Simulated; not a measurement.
# Quasiparticle gap of PtS2/PtS2 (1T bilayer)

How far does one-shot GW move the PBE gap of PtS2/PtS2 (1T bilayer)?

Program: an electronic-structure code. Level of theory: PBE, then G0W0 on it, plane waves, PAW. Results are calculated unless marked as measured.

**1. The structure**

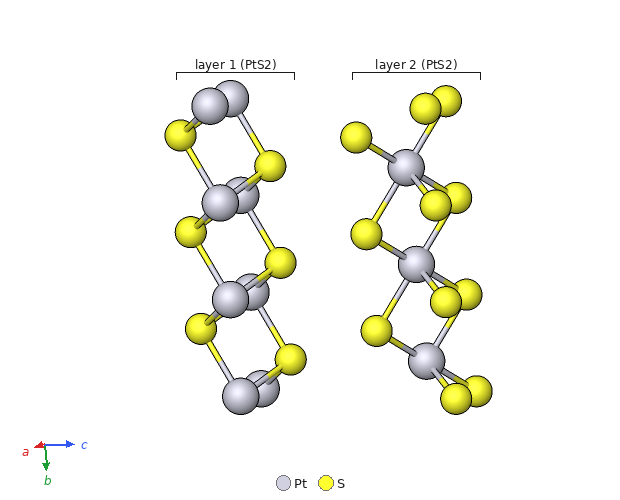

The starting structure, seen from the side, with the c axis across the page (platinum light grey, sulfur yellow). 1×3×1 cells are drawn. Bonds to atoms that aren't drawn are left out. Some periodic images of atoms are drawn too.

The cell holds 6 atoms: 2 Pt and 4 S. Cell: a = 3.570 Å, b = 3.570 Å, c = 43.100 Å, α = 90.0°, β = 90.0°, γ = 120.0°. Regions: layer 1 (PtS2), 3 atoms (1 Pt and 2 S); layer 2 (PtS2), 3 atoms (1 Pt and 2 S). Vacuum lies along c.

The start is a generated structure, not a measured one. At the settings of the band run the largest force is still 0.10 eV/Å. Spin-orbit coupling is left out unless a step names it. The Coulomb interaction is cut off across the vacuum.

**2. Relaxation**

Gaps follow bond lengths, so the structure is brought to rest first.

This step: DFT, PBE-D3(BJ), plane waves, PAW; PAW set soft_1.

Input file input.yaml:

```yaml
crystal:
  lattice:
    - [3.57, 0.0, 0.0]
    - [-1.785, 3.0917106915, 0.0]
    - [0.0, 0.0, 43.1]
  atoms:
    - { symbol: Pt, position: [0.0, 0.0, 0.4364269142] }
    - { symbol: S, position: [0.3333333333, 0.6666666667, 0.4651972158] }
    - { symbol: S, position: [0.6666666667, 0.3333333333, 0.4076566125] }
    - { symbol: Pt, position: [0.3333333333, 0.6666666667, 0.5635730858] }
    - { symbol: S, position: [0.0, 0.0, 0.5923433875] }
    - { symbol: S, position: [0.6666666667, 0.3333333333, 0.5348027842] }
  periodic: [true, true, false]
kpoints:
  mp_grid: { grid: [9, 9, 1] }
hamiltonian:
  xc: pbe
  dispersion: d3bj
  pseudopotentials: { kind: paw, paw: { folder: soft_1 } }
scf:
  occupations: { method: fermi_dirac, width: 0.02 }
relax:
  f_tol: 0.01
  max_steps: 100
  cell: {}
```

The run is started by

```
$ dft run input.yaml --threads 4 --pin off --max-ram 17510MiB --backend cpu --events-out ev --progress --plain --runs-dir out
```

Numbers of over 12 decimals in the logs are rounded to 6 here.

Output:

```text
Engine: dft, aarch64-unknown-linux-gnu
Pseudopotentials: kind: paw
Pseudopotential: Pt, paw, valence charge 18, recommended cutoff 420 eV (normal), soft_1/Pt.paw
Pseudopotential: S, paw, valence charge 6, recommended cutoff 420 eV (normal), soft_1/S.paw
Functional definition: PBE
  parameter kappa = 0.804
  parameter beta = 0.066725
  exchange = pbe_x(kappa = kappa, mu = beta*pi^2/3)
  correlation = pbe_c(beta = beta)
Crystal: 6 atoms, lattice volume = 475.712 Å³
Basis set: ecut = 420 eV, 9151 PW (Γ), exchange–correlation on 48×48×600 points (8 copies of the dense FFT grid, shifted against one another)
Bands: 36, of which v1, the nominal top of the filled ones, is band 30 counted from 1 (29 counted from 0)
Symmetry: 6 space group operations
Space group: P3m1 (ITA 156), of the structure as read, at distance tolerance 7.8e-5 Å
k-points: 12 of 81 (time reversal used)
Non-local potential: Pt, projectors of the file, l = 0: 3, l = 1: 2, l = 2: 2, l = 3: 1
Non-local potential: S, projectors of the file, l = 0: 2, l = 1: 2, l = 2: 1
PAW form: soft (Blöchl's): semilocal exchange-correlation on the pseudo side does not see the compensation charge
PAW one-centre angular grid: Pt, 590 points (default); XC on 64 Gauss nodes
PAW one-centre angular grid: S, 110 points (default); XC on 64 Gauss nodes
Initial density: superposition of atomic densities (neutral atoms: chi_scale 0, normalization atom)
Initial wavefunctions: pseudopotential atomic-orbital guess
Functional: x = pbe(κ = 0.804, μ = 0.219515), c = pbe(β = 0.066725)
SCF iter   1: F=—  HF=-28664.462068 eV  |F-HF|=—  |Δ(HF+E_count)|=         —  Δρ=4.93e-2  dr2=1.42e1  ethr=3.10e-3  ⟨swp⟩=18.9  Hψ=3586  notcnv=0
preconditioner: auto → Resta (q_TF=auto, 1.932 Å⁻¹)  ε∞=2.8  [insulator: Δε(μ)=1.500 eV  Ē_g=8.398 eV  σ=0.020 eV  W_gap=1.00  n_scr=26 (ndim 8)  ℏωp=11.3 eV  f_vac=0.730  D(μ)=0.00/eV (n_scr^D=0)  ε∞_Penn≈2.8  vacuum switching on, ρ_ref=5.1e-3 e/Å³]
SCF iter   2: F=—  HF=-28662.947146 eV  |F-HF|=—  |Δ(HF+E_count)|=    1.51e0  Δρ=2.70e-2  dr2=5.98e0  ethr=3.10e-3  ⟨swp⟩=4.7  Hψ=1428  notcnv=0  defer=24
SCF iter   3: F=—  HF=-28661.813545 eV  |F-HF|=—  |Δ(HF+E_count)|=    1.13e0  Δρ=1.04e-2  dr2=1.78e-1  ethr=3.10e-3  ⟨swp⟩=4.1  Hψ=1102  notcnv=0  defer=23
SCF iter   4: F=—  HF=-28661.820560 eV  |F-HF|=—  |Δ(HF+E_count)|=   7.01e-3  Δρ=2.27e-3  dr2=1.23e-1  ethr=2.97e-4  ⟨swp⟩=3.6  Hψ=1081  notcnv=0  defer=24
SCF iter   5: F=—  HF=-28661.809436 eV  |F-HF|=—  |Δ(HF+E_count)|=   1.11e-2  Δρ=1.23e-3  dr2=1.29e-2  ethr=2.06e-4  ⟨swp⟩=3.4  Hψ=704  notcnv=0  defer=24
SCF iter   6: F=—  HF=-28661.808676 eV  |F-HF|=—  |Δ(HF+E_count)|=   7.61e-4  Δρ=3.93e-4  dr2=1.88e-3  ethr=2.14e-5  ⟨swp⟩=3.8  Hψ=1084  notcnv=0  defer=24
SCF iter   7: F=—  HF=-28661.808708 eV  |F-HF|=—  |Δ(HF+E_count)|=   3.24e-5  Δρ=2.06e-4  dr2=1.18e-3  ethr=3.13e-6  ⟨swp⟩=3.0  Hψ=792  notcnv=0  defer=24
SCF iter   8: F=—  HF=-28661.808639 eV  |F-HF|=—  |Δ(HF+E_count)|=   6.94e-5  Δρ=6.81e-5  dr2=8.29e-5  ethr=1.97e-6  ⟨swp⟩=2.6  Hψ=582  notcnv=0  defer=24
SCF iter   9: F=—  HF=-28661.808499 eV  |F-HF|=—  |Δ(HF+E_count)|=   1.40e-4  Δρ=3.72e-5  dr2=9.09e-6  ethr=1.38e-7  ⟨swp⟩=3.2  Hψ=821  notcnv=0  defer=24
SCF iter  10: F=—  HF=-28661.808503 eV  |F-HF|=—  |Δ(HF+E_count)|=   4.03e-6  Δρ=1.58e-5  dr2=1.75e-6  ethr=1.51e-8  ⟨swp⟩=3.0  Hψ=814  notcnv=0  defer=24
SCF iter  11: F=-28661.808504 eV  HF=-28661.808504 eV  |F-HF|=9.86e-8  |Δ(HF+E_count)|=   8.69e-7  Δρ=4.21e-6  dr2=8.02e-8  ethr=1.67e-10  ⟨swp⟩=6.2  Hψ=2715  notcnv=0
SCF 1 converged in 11 iterations: F = -28661.808504 eV  dr2 = 8.02e-8
  greatest PAW one-centre occupation: 1.000 electrons in one spin orbital (limit 2), on the Pt atom at site 0 (counted from 0), in its partial waves of l = 0
relax step   1: F+E_penalty+E_count = -28661.80850390 eV  Δ(F+E_penalty+E_count) = +0.000e0 eV  max|allowed force component| = 1.742e-1 eV/Å  Δτ_max = 0.0000 Å  P = -2.860 N/m  Ω = 475.712 Å³  fix = [c, alpha, beta]  reactions: c +0.000 N/m  (11 SCF iters, dr2 threshold 1.00e-7 eV, accepted)
[...]
relax step   2: F+E_penalty+E_count = -28661.84562991 eV  Δ(F+E_penalty+E_count) = -3.713e-2 eV  max|allowed force component| = 1.225e-1 eV/Å  Δτ_max = 0.1921 Å  P = +0.446 N/m  Ω = 467.355 Å³  energy of the carried Pulay correction = +5.316e-4 eV  fix = [c, alpha, beta]  reactions: c +0.000 N/m  (11 SCF iters, dr2 threshold 6.00e-7 eV, accepted)
[...]
relax step   3: F+E_penalty+E_count = -28661.84768663 eV  Δ(F+E_penalty+E_count) = -2.057e-3 eV  max|allowed force component| = 2.730e-2 eV/Å  Δτ_max = 0.0455 Å  P = -0.014 N/m  Ω = 469.640 Å³  energy of the carried Pulay correction = +3.853e-4 eV  fix = [c, alpha, beta]  reactions: c -0.000 N/m  (8 SCF iters, dr2 threshold 6.00e-7 eV, accepted)
[...]
relax step   4: F+E_penalty+E_count = -28661.84805150 eV  Δ(F+E_penalty+E_count) = -3.649e-4 eV  max|allowed force component| = 1.818e-2 eV/Å  Δτ_max = 0.0142 Å  P = +0.036 N/m  Ω = 469.610 Å³  energy of the carried Pulay correction = +3.873e-4 eV  fix = [c, alpha, beta]  reactions: c +0.000 N/m  (9 SCF iters, dr2 threshold 4.66e-8 eV, accepted)
[...]
relax step   5: F+E_penalty+E_count = -28661.84804785 eV  Δ(F+E_penalty+E_count) = +3.650e-6 eV  max|allowed force component| = 2.649e-2 eV/Å  Δτ_max = 0.0078 Å  P = +0.100 N/m  Ω = 469.834 Å³  energy of the carried Pulay correction = +3.730e-4 eV  fix = [c, alpha, beta]  reactions: c +0.000 N/m  (9 SCF iters, dr2 threshold 2.07e-8 eV, accepted)
[...]
relax step   6: F+E_penalty+E_count = -28661.84808935 eV  Δ(F+E_penalty+E_count) = -4.150e-5 eV  max|allowed force component| = 4.044e-4 eV/Å  Δτ_max = 0.0012 Å  P = +0.002 N/m  Ω = 469.922 Å³  energy of the carried Pulay correction = +3.674e-4 eV  fix = [c, alpha, beta]  reactions: c +0.000 N/m  (7 SCF iters, dr2 threshold 4.39e-8 eV, accepted)
[...]
relax step   7: F+E_penalty+E_count = -28661.84772318 eV  Δ(F+E_penalty+E_count) = +3.662e-4 eV  max|allowed force component| = 4.119e-4 eV/Å  Δτ_max = 0.0000 Å  P = +0.004 N/m  Ω = 469.922 Å³  fix = [c, alpha, beta]  reactions: c +0.000 N/m  stress off target by 3.72e-3 N/m on what of the cell is left free  SCF on the basis re-selected at this cell (its energy is not comparable with the rows above)  (8 SCF iters)
basis re-selected at this cell: Δ(F+E_penalty+E_count) = +3.662e-4 eV, ΔP = +0.002 N/m vs the last step (what re-selecting the basis moved, of the pressure what is left beyond the Pulay correction that the steps carried, after the strain that the cell walked since its last selection, with what the two solves' SCF thresholds leave and, on support functions, any second-order correction that the steps lacked; it is no m [...]
SCF converged after 8 iterations
Free energy (F): -28661.847723 eV
Harris-Foulkes:  -28661.847723 eV  (|F-HF|=6.91e-11)
Internal energy: -28661.847723 eV  (E = F + TS)
E sigma→0 (E₀):  -28661.847723 eV
Fermi energy:    -5.213170 eV
--- Per-component energies (eV) ---
  E_band       = -1617.537961
  E_kinetic    = 1611.618309
  E_local      = -234110.277428  (includes V_loc(G=0)·N_el)
  E_nonlocal   = 543.834189
  E_hartree    = 115941.118565
  E_xc         = -819.077618
  E_vxc        = -872.074281  (∫ρ·V_xc dr)
  E_paw        = -21400.839573  (= ΣΔE_a)
  E_vpaw       = -672.878267  (= ΣTr[D̂ρ^β])
  E_aug_tail   = 0.002221  (compensation charges beyond the density's cutoff)
  E_ewald      = 109573.819557
  E_disp       = -2.045945  (pairwise vdW)
  E_smearing   = -0.000000  (= −TS)
  E_closure    = -0.000000  (closes the sum)
  Σ components = -28661.847723   (vs F -28661.847723, Δ=0.00e0)
--- Forces (eV/Å), atoms counted from 1 ---
  atom   1  Pt     0.00000000     0.00000000    -0.00041177
  atom   2  S      0.00000000     0.00000000     0.00027702
  atom   3  S     -0.00000000     0.00000000     0.00004413
  atom   4  Pt     0.00000000     0.00000000     0.00026219
  atom   5  S      0.00000000    -0.00000000     0.00006591
  atom   6  S      0.00000000    -0.00000000    -0.00023687
  max |Σ_I F_I| component: 6.13e-7 eV/Å
--- 2D stress c σ (N/m, compression-positive) ---
        0.003719      -0.000000       0.000000
       -0.000000       0.003719      -0.000000
        0.000000      -0.000000       0.000000
  P = ½ c Tr σ = 0.0037 N/m
--- Relaxed structure (6 steps of the walk, 6 accepted, 1 SCFs on fresh bases) ---
  F+E_penalty+E_count = -28661.84772318 eV   max|allowed force component| = 4.119e-4 eV/Å   (the final SCF, on the basis selected at the relaxed cell)
  cell:  # Å, volume = 469.9215 Å³
    - [3.548205, -1.6131452369674423e-18, 0]
    - [-1.774103, 3.072836, 0]
    - [0, 0, 43.1]
  atoms:
    - { symbol: Pt, position: [0, 0, 0.440558] }
    - { symbol: S, position: [0.333333, 0.666667, 0.468982] }
    - { symbol: S, position: [0.666667, 0.333333, 0.411740] }
    - { symbol: Pt, position: [0.333333, 0.666667, 0.559501] }
    - { symbol: S, position: [0, 0, 0.588281] }
    - { symbol: S, position: [0.666667, 0.333333, 0.530938] }
```

It took 31 s on 4 threads of Arm Neoverse V2, shared host; peak memory 0.81 GiB.

Relaxation path:

```csv
step,energy less that of the first step (eV),largest force component (eV/Å),volume (Å³)
1,0.0000,0.1742,475.71
2,-0.0371,0.1225,467.36
3,-0.0392,0.0273,469.64
4,-0.0395,0.0182,469.61
5,-0.0395,0.0265,469.83
6,-0.0396,0.0004,469.92
7*,-0.0392,0.0004,469.92
```

Relaxation steps marked * repeat the geometry before them on a plane-wave basis chosen anew for their cell, so energy and pressure can jump there.

The run keeps the 6 symmetry operations that it works with, so distortions that break them were not tested.

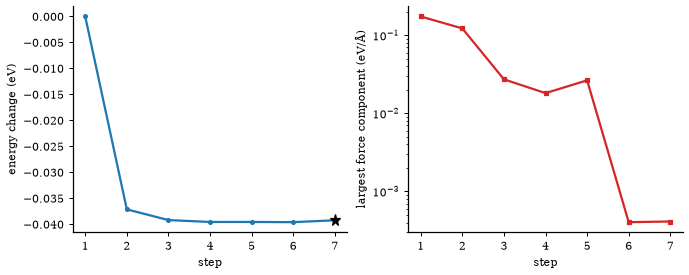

Energy and largest force along the relaxation. Stars mark steps on a basis chosen anew.

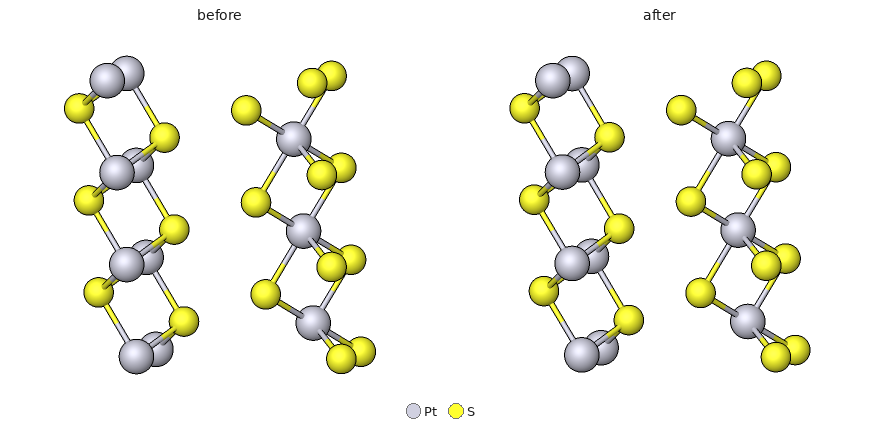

The structure before and after the relaxation, drawn at the same scale. Bonds to atoms that aren't drawn are left out.

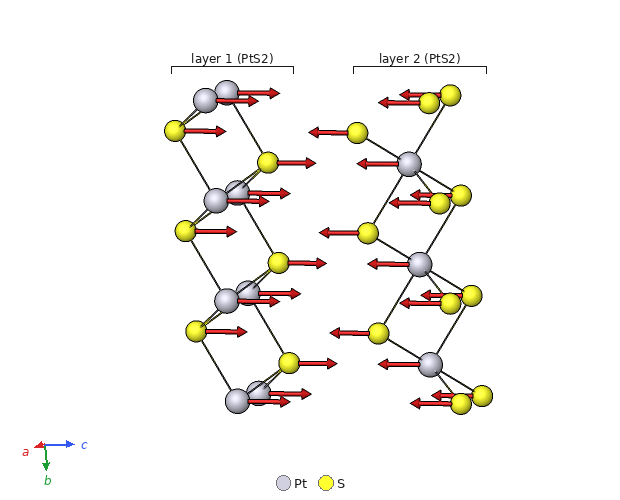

Displacements in the relaxation, exaggerated, measured against the changing cell; the longest in the cell stands for 0.18 Å. Bonds to atoms that aren't drawn are left out. 1×3×1 cells are drawn. Some periodic images of atoms are drawn too.

```csv
cell as run,before,after,change
a (Å),3.570,3.548,-0.6 %
b (Å),3.570,3.548,-0.6 %
```

The atoms that moved most (Å, along periodic axes as changes of fractional coordinates times the final cell, across vacuum about the mean position):

```csv
atom,dx,dy,dz,length
Pt1,0.000,0.000,0.178,0.178
S3,0.000,0.000,0.176,0.176
Pt4,0.000,0.000,-0.176,0.176
S5,0.000,0.000,-0.175,0.175
S6,0.000,0.000,-0.167,0.167
S2,0.000,0.000,0.163,0.163
```

The relaxed structure:

```xyz
6
Lattice="3.5482 0.0000 0.0000 -1.7741 3.0728 0.0000 0.0000 0.0000 43.1000" Properties=species:S:1:pos:R:3
Pt    0.0000    0.0000   18.9881
S     0.0000    2.0486   20.2131
S     1.7741    1.0243   17.7460
Pt    0.0000    2.0486   24.1145
S     0.0000    0.0000   25.3549
S     1.7741    1.0243   22.8834
```

**3. Bands along the symmetry lines**

The cheap functional maps the bands first; the places of the edges decide which points the dearer methods must see.

This step: DFT, PBE, plane waves, PAW; PAW set soft_1.

The cell differs from the one that the last finished run ended in (c 43.100 → 38.400 Å).

Input file input.yaml:

```yaml
crystal:
  lattice:
    - [3.5482051191, 0.0, 0.0]
    - [-1.7741025596, 3.072835771, 0.0]
    - [0.0, 0.0, 38.4]
  atoms:
    - { symbol: Pt, position: [0.0, 0.0, 0.4332705896] }
    - { symbol: S, position: [0.3333333333, 0.6666666667, 0.4651733962] }
    - { symbol: S, position: [0.6666666667, 0.3333333333, 0.4009256785] }
    - { symbol: Pt, position: [0.3333333333, 0.6666666667, 0.5667712409] }
    - { symbol: S, position: [0.0, 0.0, 0.5990743215] }
    - { symbol: S, position: [0.6666666667, 0.3333333333, 0.53471209] }
  periodic: [true, true, false]
kpoints:
  mp_grid: { grid: [6, 6, 1] }
  band_path:
    path:
      - [0, 0, 0]
      - [0.5, 0, 0]
      - [0.3333333333333, 0.3333333333333, 0]
      - [0, 0, 0]
    npoints: 10
hamiltonian:
  xc: pbe
  pseudopotentials: { kind: paw, paw: { folder: soft_1 } }
scf:
  occupations: { method: fermi_dirac, width: 0.02 }
  n_extra_bands: 6
output:
  eigenvalues: true
  forces: true
  stress: true
  write_density: true
  write_potential: true
  elf: true
  volumetric_format: npy
```

Output:

```text
[...]
Crystal: 6 atoms, lattice volume = 418.677 Å³
Basis set: ecut = 420 eV, 8067 PW (Γ), exchange–correlation on 48×48×540 points (8 copies of the dense FFT grid, shifted against one another)
Bands: 36, of which v1, the nominal top of the filled ones, is band 30 counted from 1 (29 counted from 0)
Symmetry: 6 space group operations
[...]
k-points: 7 of 36 (time reversal used)
[...]
SCF iter   1: F=—  HF=-28662.435063 eV  |F-HF|=—  |Δ(HF+E_count)|=         —  Δρ=5.23e-2  dr2=1.40e1  ethr=3.10e-3  ⟨swp⟩=18.0  Hψ=2083  notcnv=0
[...]
SCF iter  12: F=-28659.801082 eV  HF=-28659.801082 eV  |F-HF|=4.79e-9  |Δ(HF+E_count)|=   1.35e-7  Δρ=1.23e-6  dr2=1.36e-8  ethr=1.67e-10  ⟨swp⟩=30.4  Hψ=3086  notcnv=0
SCF 1 converged in 12 iterations: F = -28659.801082 eV  dr2 = 1.36e-8
[...]
NSCF: frozen V_eff on 31 k-points
SCF converged after 12 iterations
Free energy (F): -28659.801082 eV
[...]
Internal energy: -28659.801082 eV  (E = F + TS)
E sigma→0 (E₀):  -28659.801082 eV
Fermi energy:    -5.137727 eV
[...]
--- Forces (eV/Å), atoms counted from 1 ---
  atom   1  Pt    -0.00000000     0.00000000    -0.10347644
  atom   2  S     -0.00000000     0.00000000    -0.04568542
  atom   3  S      0.00000000    -0.00000000    -0.09459968
  atom   4  Pt    -0.00000000     0.00000000     0.09653524
  atom   5  S      0.00000000    -0.00000000     0.09639039
  atom   6  S      0.00000000     0.00000000     0.05086429
  max |Σ_I F_I| component: 2.84e-5 eV/Å
--- 2D stress c σ (N/m, compression-positive) ---
        3.147574       0.000000       0.000000
        0.000000       3.147574       0.000000
        0.000000       0.000000       0.000000
  P = ½ c Tr σ = 3.1476 N/m
--- Band table (eV; the first three rows and the last of 7) ---
  k-point 0: bands = [... 26 lower, -6.7406, -6.5629, -6.5629, -6.1023, -3.2641, -3.2641, -3.0308, -3.0308, ... 2 higher]
  k-point 1: bands = [... 26 lower, -6.5917, -6.4866, -6.4268, -5.8025, -4.3265, -4.1124, -3.6299, -3.3362, ... 2 higher]
  k-point 2: bands = [... 26 lower, -7.3162, -7.1248, -6.9986, -6.5924, -4.4031, -3.7953, -3.7032, -3.3436, ... 2 higher]
  k-point 6: bands = [... 26 lower, -7.2651, -7.1302, -6.9684, -6.9553, -4.4823, -4.2774, -4.1624, -3.7953, ... 2 higher]
```

Wall time 8.2 s (4 threads); peak memory 0.79 GiB; 32 s of CPU time.

In the SCF lines HF is the Harris–Foulkes energy and dr2 the Hartree energy of the density residual, in eV; the loop may stop once dr2 is under the threshold and the program's other checks hold. Hψ counts applications of the Hamiltonian.

This step gave:

```
filled bands                    : 30
gap                             : 1.036 eV
valence top at                  : k = (0.067, 0.067, 0.000)
conduction bottom at            : k = (0.250, 0.000, 0.000)
least direct gap                : 1.395 eV
cell height                     : 38.4 Å
thickness between outer atoms   : 7.609 Å
ionisation potential (top face) : 5.693 eV
electron affinity (top face)    : 4.657 eV
```

The gap is indirect, with the least direct gap 0.36 eV higher.

Electronic bands along the path, in eV, zero at the top of the highest nominally filled band:

```csv
point,band 27,band 28,band 29,band 30,band 31,band 32,band 33,band 34
Γ,-0.99,-0.81,-0.81,-0.35,2.49,2.49,2.72,2.72
M,-2.39,-2.24,-2.18,-1.82,2.15,2.18,2.33,2.58
K,-1.51,-1.38,-1.22,-1.20,1.27,1.48,1.59,1.96
Γ,-0.99,-0.81,-0.81,-0.35,2.49,2.49,2.72,2.72
```

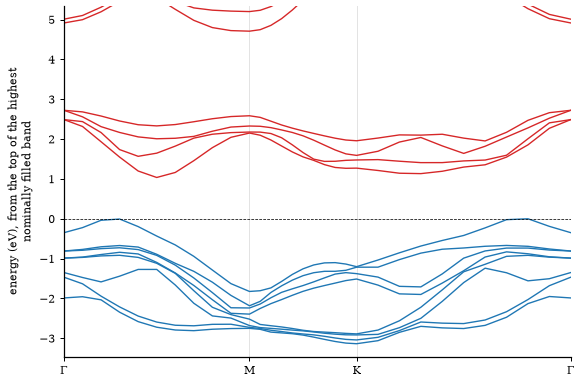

Electronic bands along the path; lines of filled and empty bands in two colours.

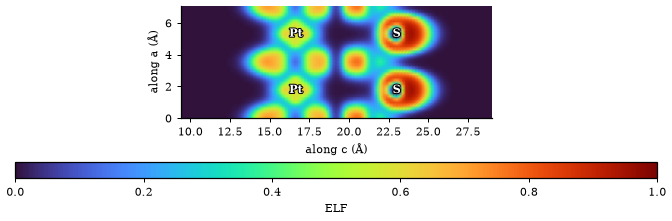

ELF in the ca plane at fractional y = 0.000, with atoms of Pt and S within 0.2 Å of it. It is the smooth field of the valence electrons, not physical close to the nuclei. The map starts off the cell's origin, so that atoms lie inside it. The far vacuum is left out of the map.

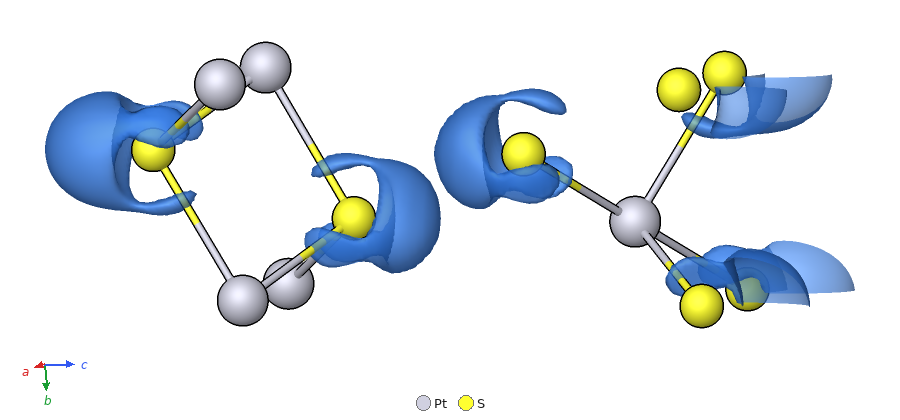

Surface of ELF = 0.85. Bonds to atoms that aren't drawn are left out.

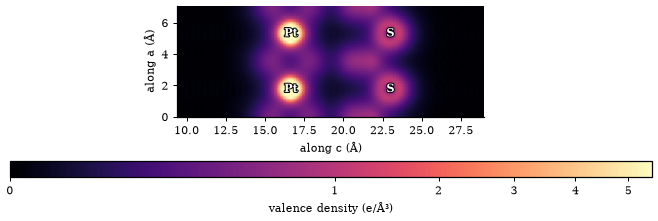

Valence density in the ca plane at fractional y = 0.000, with atoms of Pt and S within 0.2 Å of it. It is the smooth field of the valence electrons, not physical close to the nuclei. The map starts off the cell's origin, so that atoms lie inside it. The colour scale is stretched toward low values. The far vacuum is left out of the map.

(Continued in part 2 of 2.)

[Paths, hosts, dates, memory and timing lines, banners, echoed tables and standing remarks are left out of the program output.]

[Logs are printed without paths, hosts, clocks, repeated set-up lines and the standing remarks that a program may print on its own settings, such as how far it seeks lower states.]

[Runs of the session that timed out or met a known fault of the program may be left out.]

[Cells called generated may have been cut or substituted from an entry of the Crystallography Open Database or the Materials Project.]

[Hosts, paths, dates, database ids (printed as entryN), source tags and the programs' standing remarks are cut or masked in the printed files.]
